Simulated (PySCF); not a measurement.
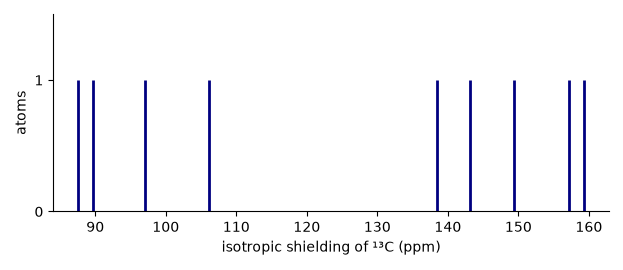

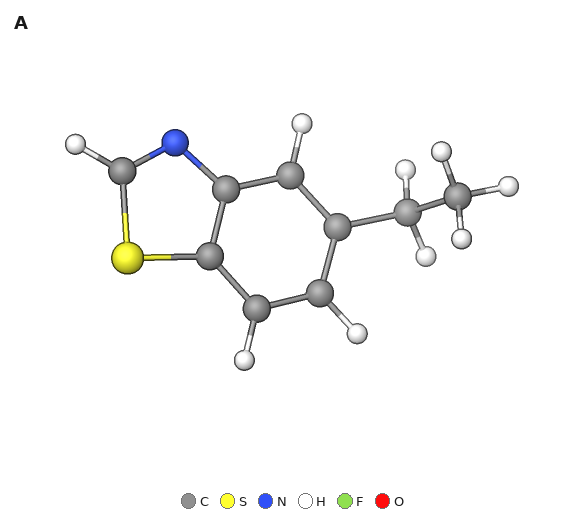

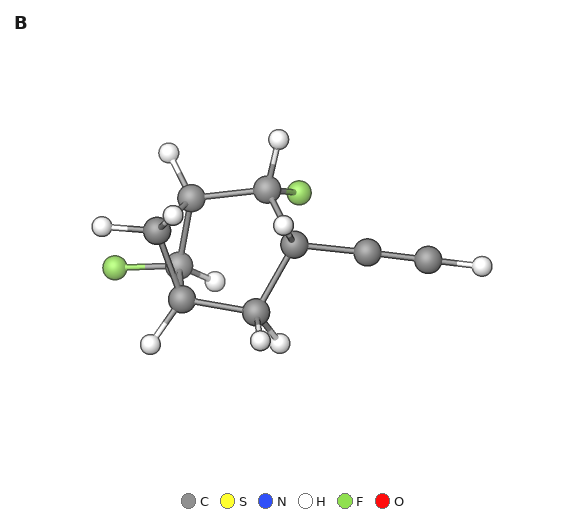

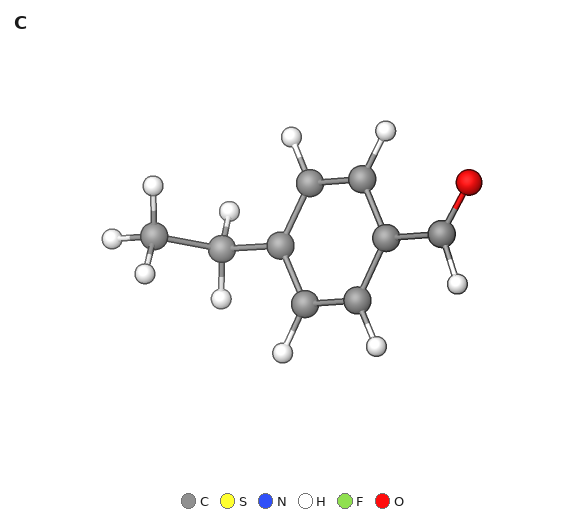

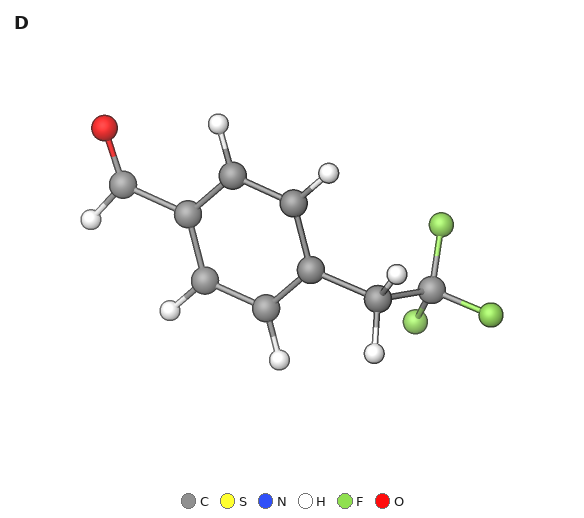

The sticks are computed shieldings of one of the molecules, for one fixed geometry (PBE0-D3(BJ)/def2-SVP) with near-equal lines merged to their mean. Low shielding means a high chemical shift. Method: GIAO PBE0/pcSseg-1 NMR shielding, non-relativistic, IEF-PCM dichloromethane (PySCF 2.14.0).

Match the spectrum to a structure.

Answer. B, `C#C[C@@H]1C[C@H]2C[C@H]([C@@H]2F)[C@@H]1F`. Its 9 C atoms give lines at 87.6, 89.7, 97.1, 106.2, 138.4, 143.1, 149.4, 157.2, 159.2 ppm.

Run times: 4 timed runs behind this (PBE0/pcSseg-1 NMR shielding; inputs of 20 to 21 atoms) took 65 to 95 s of wall time each, on one thread (processor not recorded).
